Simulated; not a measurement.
# ScB3S: what a guessed cell relaxes into

Aim: relax a trial structure of ScB3S and see where it ends.

Method: DFT PBE, scalar-relativistic, plane waves, PAW.

### Step 1. Starting point

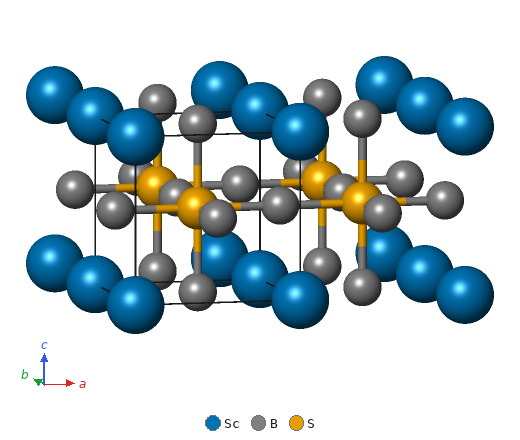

The starting structure, seen slightly off an axis (scandium blue, boron grey, sulfur amber). 2×2×1 cells are drawn. Atoms on the faces are drawn again on the opposite ones.

Structure file:

```
CELL_PARAMETERS angstrom
3.87536 0.00000 0.00000
0.00000 3.87536 0.00000
0.00000 0.00000 3.87536
ATOMIC_POSITIONS crystal
Sc 0.00000 0.00000 0.00000
B 0.00000 0.50000 0.50000
B 0.50000 0.00000 0.50000
B 0.50000 0.50000 0.00000
S 0.50000 0.50000 0.50000
```

A structure generator made this guess: species swapped into a database cell of EuBPd3 (Pm-3m, No. 221), with Sc on the Eu sites, S on the B sites and B on the Pd sites. Its size is a rough estimate.

### Step 2. Probe: one point on a coarse mesh

Contents of input.yaml:

```yaml
crystal:
  lattice:
    - [3.87535991, 0.0, 0.0]
    - [0.0, 3.87535991, 0.0]
    - [0.0, 0.0, 3.87535991]
  atoms:
    - { symbol: Sc, position: [0.0, 0.0, 0.0] }
    - { symbol: B, position: [0.0, 0.5, 0.5] }
    - { symbol: B, position: [0.5, 0.0, 0.5] }
    - { symbol: B, position: [0.5, 0.5, 0.0] }
    - { symbol: S, position: [0.5, 0.5, 0.5] }
basis:
  ecutwfc: 420
kpoints:
  mp_grid: { grid: [4, 4, 4] }
hamiltonian:
  xc: pbe
scf:
  occupations: { method: gaussian, width: 0.1 }
  lower_state_search: "off"
output:
  forces: true
  stress: true
  eigenvalues: true
```

Command:

```console
$ dft run input.yaml --threads 1 --pin off --max-ram 2048MiB --backend cpu --events-out ev --progress --plain --runs-dir out
```

Log, cut to the lines that bear on the results:

```text
[...]
SCF converged after 7 iterations
Free energy (F): -3500.032967 eV
[...]
E sigma→0 (E₀):  -3500.030486 eV
Entropy (-TS):   -0.004961 eV (-0.992 meV/atom)
Fermi energy:    10.517295 eV
[...]
--- Forces (eV/Å), atoms counted from 1 ---
  atom   1  Sc    -0.00000000     0.00000000    -0.00000000
  atom   2  B      0.00000000     0.00000000    -0.00000000
  atom   3  B      0.00000000    -0.00000000    -0.00000000
  atom   4  B     -0.00000000     0.00000000     0.00000000
  atom   5  S      0.00000000    -0.00000000    -0.00000000
[...]
--- Stress (GPa, compression-positive) ---
        1.899458       0.000000      -0.000000
        0.000000       1.899458       0.000000
        0.000000       0.000000       1.899458
  P = ⅓ Tr σ = 1.8995 GPa (18.995 kbar)
--- Band table (eV; the first three rows and the last of 10) ---
  k-point 0: bands = ["-38.9901", "-17.5972", "-17.5972", "-17.5972", "-6.7603", "2.4389", "2.4389", "2.4389", "5.8337", "5.8337", "6.3578", "12.3691", "12.3691", "12.3691", "12.7744", "12.7744", "12.7744", "12.9202"]
[...]
```

Run time: 1.1 s. Hardware: 1 thread of Arm Neoverse V1, shared host; peak memory 0.29 GiB.

From the probe: pressure 1.9 GPa, largest force 0.00 eV/Å, gap on this mesh none (metal). The coarse relaxation is skipped.

### Step 3. Spin check on a coarse mesh

Edit input.yaml of step 2 so:

```diff
@@ -6,3 +6,3 @@
   atoms:
-    - { symbol: Sc, position: [0.0, 0.0, 0.0] }
+    - { symbol: Sc, position: [0.0, 0.0, 0.0], spin: 1.0 }
     - { symbol: B, position: [0.0, 0.5, 0.5] }
@@ -24 +24,4 @@
   eigenvalues: true
+  populations: true
+magnetization:
+  spin_polarized: true
```

Command:

```console
$ dft run input.yaml --threads 1 --pin off --max-ram 2048MiB --backend cpu --events-out ev --progress --plain --runs-dir out
```

Log, cut to the lines that bear on the results:

```text
[...]
SCF converged after 13 iterations
Magnetization: 0.0000 μB (13.0000 up, 13.0000 down)
Absolute magnetization: 0.0000 μB (∫|ρ↑−ρ↓|, with the PAW one-centre terms)
Spin contamination: 0.0000 ħ² per cell (⟨S²⟩ above its minimum at these occupations)
Per-site moments (μB) at R_I (Å): [(-8.582186122456903e-7, 1.1303709746585389), (4.4234148916193186e-8, 0.7992929814374999), (4.4234148937042465e-8, 0.7992929814374999), (4.4234148896283035e-8, 0.7992929814374999), (8.947765636752983e-7, 0.7992929814374999)]
Free energy (F): -3500.032967 eV
[...]
E sigma→0 (E₀):  -3500.030486 eV
Entropy (-TS):   -0.004961 eV (-0.992 meV/atom)
Fermi energy:    10.517311 eV
[...]
--- Forces (eV/Å), atoms counted from 1 ---
  atom   1  Sc    -0.00000000    -0.00000000    -0.00000000
  atom   2  B      0.00000000    -0.00000000     0.00000000
  atom   3  B      0.00000000    -0.00000000     0.00000000
  atom   4  B      0.00000000     0.00000000    -0.00000000
  atom   5  S      0.00000000     0.00000000     0.00000000
[...]
--- Stress (GPa, compression-positive) ---
        1.899359       0.000000      -0.000000
        0.000000       1.899359       0.000000
        0.000000       0.000000       1.899359
  P = ⅓ Tr σ = 1.8994 GPa (18.994 kbar)
--- Band table (eV; the first three rows and the last of 20) ---
  k-point 0 ↑: bands = ["-38.9900", "-17.5971", "-17.5971", "-17.5971", "-6.7603", "2.4389", "2.4389", "2.4389", "5.8337", "5.8337", "6.3578", "12.3692", "12.3692", "12.3692", "12.7744", "12.7744", "12.7744", "12.9202", "12.9202"]
[...]
--- Löwdin populations: 5 sites ---
  site symbol       q [e]    m [muB]
     0     Sc     10.1810    -0.0000
     1      B      3.5562     0.0000
     2      B      3.5562     0.0000
     3      B      3.5562     0.0000
     4      S      4.8548     0.0000
  spilling = 0.011376 (of n_electrons = 26.000000)
```

It took 3 s on 1 thread of Arm Neoverse V1, shared host; peak memory 0.3 GiB.

Site by site:

```tsv
atom	Löwdin electrons
Sc1	10.18
B2	3.56
B3	3.56
B4	3.56
S5	4.85
```

The Löwdin counts miss 0.30 of the 26 electrons, which the atomic orbitals do not span, so they are no charges.

The same cell is solved with trial moments on Sc. The largest site moment that stays is 0.00 μB and the cell's total 0.00 μB. The workflow keeps spin only above 0.25 μB on a site, so the next run goes without spin.

### Step 4. Relaxation on the finer mesh

Contents of input.yaml:

```yaml
crystal:
  lattice:
    - [3.87535991, 0.0, 0.0]
    - [0.0, 3.87535991, 0.0]
    - [0.0, 0.0, 3.87535991]
  atoms:
    - { symbol: Sc, position: [0.0, 0.0, 0.0] }
    - { symbol: B, position: [0.0, 0.5, 0.5] }
    - { symbol: B, position: [0.5, 0.0, 0.5] }
    - { symbol: B, position: [0.5, 0.5, 0.0] }
    - { symbol: S, position: [0.5, 0.5, 0.5] }
basis:
  ecutwfc: 420
kpoints:
  mp_grid: { grid: [10, 10, 10] }
hamiltonian:
  xc: pbe
scf:
  occupations: { method: gaussian, width: 0.1 }
output:
  forces: true
  stress: true
  eigenvalues: true
relax:
  adjacent_minimum: "off"
  f_tol: 0.01
  max_steps: 80
  cell: { stress_tol: 0.05 }
```

Command:

```console
$ dft run input.yaml --threads 1 --pin off --max-ram 2048MiB --backend cpu --events-out ev --progress --plain --runs-dir out
```

Log, cut to the lines that bear on the results:

```text
Warning: RAYON_NUM_THREADS=1 ignored (pool sized by the plan → 1); use --threads N
[...]
Pseudopotentials: kind: paw
Pseudopotential: Sc, paw, valence charge 11, recommended cutoff 420 eV (normal), Sc.paw
Pseudopotential: B, paw, valence charge 3, recommended cutoff 420 eV (normal), B.paw
Pseudopotential: S, paw, valence charge 6, recommended cutoff 420 eV (normal), S.paw
Functional definition: PBE
[...]
Crystal: 5 atoms, lattice volume = 58.202 Å³
Basis set: ecut = 420 eV, 1141 PW (Γ), exchange–correlation on 54×54×54 points (8 copies of the dense FFT grid, shifted against one another)
Bands: 18, of which v1, the nominal top of the filled ones, is band 13 counted from 1 (12 counted from 0)
Symmetry: 48 space group operations
Space group: Pm-3m (ITA 221), of the structure as read, at distance tolerance 3.9e-5 Å
k-points: 56 of 1000
[...]
  k-point 0: bands = ["-38.8810", "-17.4891", "-17.4891", "-17.4891", "-6.8078", "2.4159", "2.4159", "2.4159", "5.8928", "5.8928", "6.4114", "12.4581", "12.4581", "12.4581", "12.8484", "12.8484", "12.8484", "13.0017"]
[...]
--- Relaxed structure (3 steps of the walk, 3 accepted, 1 SCFs on fresh bases) ---
  F+E_penalty+E_count = -3499.97908026 eV   max|allowed force component| = 2.892e-30 eV/Å   (the final SCF, on the basis selected at the relaxed cell)
  cell:  # Å, volume = 57.9088 Å³
    - [3.8688463636784465, 5.0543122433756164e-34, 0.0]
    - [5.0543122433756164e-34, 3.8688463636784465, 0.0]
    - [0.0, 0.0, 3.8688463636784465]
  atoms:
    - { symbol: Sc, position: [1.553025065262787e-37, -9.180642961226654e-38, 2.4266016628015927e-39] }
    - { symbol: B, position: [2.588375108050383e-38, 0.49999999999999994, 0.49999999999999994] }
    - { symbol: B, position: [0.49999999999999994, 1.2133008285174026e-39, 0.49999999999999994] }
    - { symbol: B, position: [0.49999999999999994, 0.49999999999999994, 2.4266016637432378e-39] }
    - { symbol: S, position: [0.49999999999999994, 0.49999999999999994, 0.49999999999999994] }
```

Wall time 15 s (1 thread of Arm Neoverse V1, shared host); peak memory 0.36 GiB.

Step by step:

```
step  energy from step 1 (eV/cell)  largest force component (eV/Å)  pressure (GPa)  volume (Å³)
   1                        0.0000                          0.0000           -0.57        58.20
   2                       -0.0005                          0.0000           -0.27        58.05
   3                       -0.0007                          0.0000            0.00        57.91
   4                       -0.0005                          0.0000            0.00        57.91
```

Step 1 is the start. Step 4 repeats the geometry before it on a plane-wave basis chosen anew for that cell, so its energy need not be comparable with the rows above.

|  | before | after | change |
| --- | --- | --- | --- |
| a (Å) | 3.875 | 3.869 | -0.2 % |
| b (Å) | 3.875 | 3.869 | -0.2 % |
| c (Å) | 3.875 | 3.869 | -0.2 % |
| volume (Å³/atom) | 11.64 | 11.58 | -0.5 % |
| shortest distance (Å) | 1.938 | 1.934 | -0.2 % |
| space group (0.01 Å) | Pm-3m | Pm-3m | same |

The run keeps the 48 symmetry operations of the start, so it could not have lowered the symmetry.

### Step 5. Changed: hubbard.sites [{species: Sc, l: d, u_eff: 1.0}], hubbard.double_counting fll

Contents of input.yaml:

```yaml
crystal:
  lattice:
    - [3.8688463637, 0.0, 0.0]
    - [0.0, 3.8688463637, 0.0]
    - [0.0, 0.0, 3.8688463637]
  atoms:
    - { symbol: Sc, position: [0.0, 0.0, 0.0] }
    - { symbol: B, position: [0.0, 0.5, 0.5] }
    - { symbol: B, position: [0.5, 0.0, 0.5] }
    - { symbol: B, position: [0.5, 0.5, 0.0] }
    - { symbol: S, position: [0.5, 0.5, 0.5] }
basis:
  ecutwfc: 420
kpoints:
  mp_grid: { grid: [10, 10, 10] }
hamiltonian:
  xc: pbe
  hubbard: { sites: [{ species: Sc, l: d, u_eff: 1.0 }], double_counting: fll }
scf:
  occupations: { method: gaussian, width: 0.1 }
output:
  forces: true
  eigenvalues: true
  stress: true
```

Command:

```console
$ dft run input.yaml --threads 1 --pin off --max-ram 2048MiB --backend cpu --events-out ev --progress --plain --runs-dir out
```

Log, cut to the lines that bear on the results:

```text
Warning: RAYON_NUM_THREADS=1 ignored (pool sized by the plan → 1); use --threads N
Sc: projections on atomic orbitals take those of the free atom [Ne] 3s2 3p6 3d1 4s2, of charge +0.00 (hamiltonian.pseudopotentials.projection_atoms); the dataset's partial waves leave at most 3.7e-7 of an orbital's norm unspanned inside its sphere
B: projections on atomic orbitals take those of the free atom [He] 2s2 2p1, of charge +0.00 (hamiltonian.pseudopotentials.projection_atoms); the dataset's partial waves leave at most 3.0e-9 of an orbital's norm unspanned inside its sphere
S: projections on atomic orbitals take those of the free atom [Ne] 3s2 3p4, of charge +0.00 (hamiltonian.pseudopotentials.projection_atoms); the dataset's partial waves leave at most 1.6e-7 of an orbital's norm unspanned inside its sphere
[...]
[... 2 set-up lines as earlier in the session ...]
[...]
SCF converged after 7 iterations
Free energy (F): -3499.256292 eV
[...]
E sigma→0 (E₀):  -3499.251678 eV
Entropy (-TS):   -0.009227 eV (-1.845 meV/atom)
Fermi energy:    10.904134 eV
[...]
--- Forces (eV/Å), atoms counted from 1 ---
  atom   1  Sc    -0.00000000    -0.00000000     0.00000000
  atom   2  B      0.00000000     0.00000000    -0.00000000
  atom   3  B      0.00000000     0.00000000     0.00000000
  atom   4  B     -0.00000000     0.00000000     0.00000000
  atom   5  S      0.00000000     0.00000000    -0.00000000
[...]
--- Stress (GPa, compression-positive) ---
        0.807268       0.000000       0.000000
        0.000000       0.807268       0.000000
        0.000000       0.000000       0.807268
  P = ⅓ Tr σ = 0.8073 GPa (8.073 kbar)
--- Band table (eV; the first three rows and the last of 56) ---
  k-point 0: bands = ["-39.1559", "-17.7484", "-17.7484", "-17.7484", "-6.7418", "2.4796", "2.4796", "2.4796", "5.9994", "5.9994", "6.4236", "12.5878", "12.5878", "12.5878", "12.8801", "12.8801", "12.8801", "13.0436"]
[...]
Occupation matrices written to <dir>
```

Run time: 6 s. Hardware: 1 thread of Arm Neoverse V1, shared host; peak memory 0.39 GiB.

```tsv
run	ending	energy change	pressure (GPa)	gap (eV)	force (eV/Å)	cycles	time
step 4	converged	0	0.0	0.00	0.00	-	15 s
variant	converged	+144.6 meV/atom (U changed: no physical gain or loss)	0.8	0.00	0.00	7	6 s
```

Changing the Hubbard U moves the energy by +144.6 meV/atom, and the pressure goes from 0.0 to 0.8 GPa. The U term adds an energy of its own, so the shift says nothing about which run is better.

### Step 6. What came out

| quantity | value |
| --- | --- |
| symmetry at the end (tolerance 0.05 Å) | space group Pm-3m (No. 221) |
| conventional cell | a = 3.869 Å, b = 3.869 Å, c = 3.869 Å, α = 90.00°, β = 90.00°, γ = 90.00° |
| volume | 11.58 Å³/atom |
| energy over the elements | +1.13 eV/atom |
| gap on the mesh | none (metal) |

In words: The space group Pm-3m (No. 221) is kept, and the volume per atom shrinks by 0.5 % from the first guess. With a positive formation energy it can't be a ground state. No finished test with a distortion of lower symmetry is shown, so the end may be a saddle point. Other magnetic orders were not searched.
